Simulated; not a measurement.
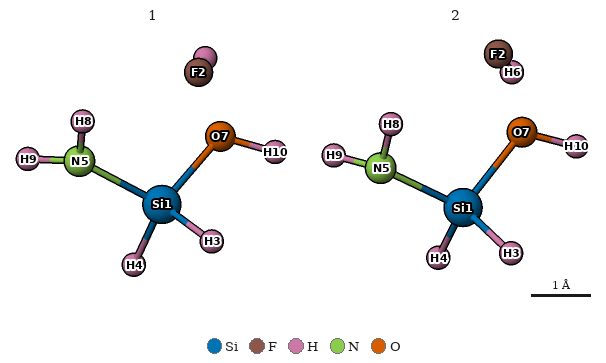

Two geometries of SiNH₆OF, drawn at one scale. One is the start of a relaxation, the other its converged end. A ball-and-stick model, seen from a free direction.

Theory: RKS PBE/def2-SVP. Set-up: no spin polarisation; force threshold 0.03 eV/Å; at most 50 steps.

Question: Which geometry has the lower energy?

Answer: Structure 2 is the relaxed one. The run prepares an end point of a later path (reaction) calculation, from a guessed geometry. The energy falls by 0.243 eV in 7 accepted moves (9 points after the start). Largest force component: 1.4 eV/Å at the start, 0.0097 eV/Å at the end. The line search rejected the trial steps at points 3, 8 of the run. The largest move after the best rigid fit is that of F2, 0.39 Å. By element the largest moves are F 0.39 Å, H 0.33 Å, O 0.31 Å, N 0.17 Å, Si 0.07 Å. Among the contacts that change: F2–H6 0.920 → 0.964 Å, Si1–O7 1.745 → 1.729 Å, N5–H8 1.021 → 1.028 Å, Si1–N5 1.714 → 1.719 Å. Bond angles that change, for instance: Si1–N5–H8 121.3° → 115.0°, Si1–N5–H9 122.8° → 118.8°, Si1–O7–H10 112.2° → 115.3°. The run took 16 s on 2 threads of Intel(R) Xeon(R) Platinum 8259CL CPU @ 2.50GHz (Skylake/Cascade Lake), on a shared host, peak memory 0.16 GiB.

Limits of the set-up: the start holds two separate molecules, 2.2 Å apart at their closest, whose relative position is a soft coordinate and is computed without a dispersion correction.
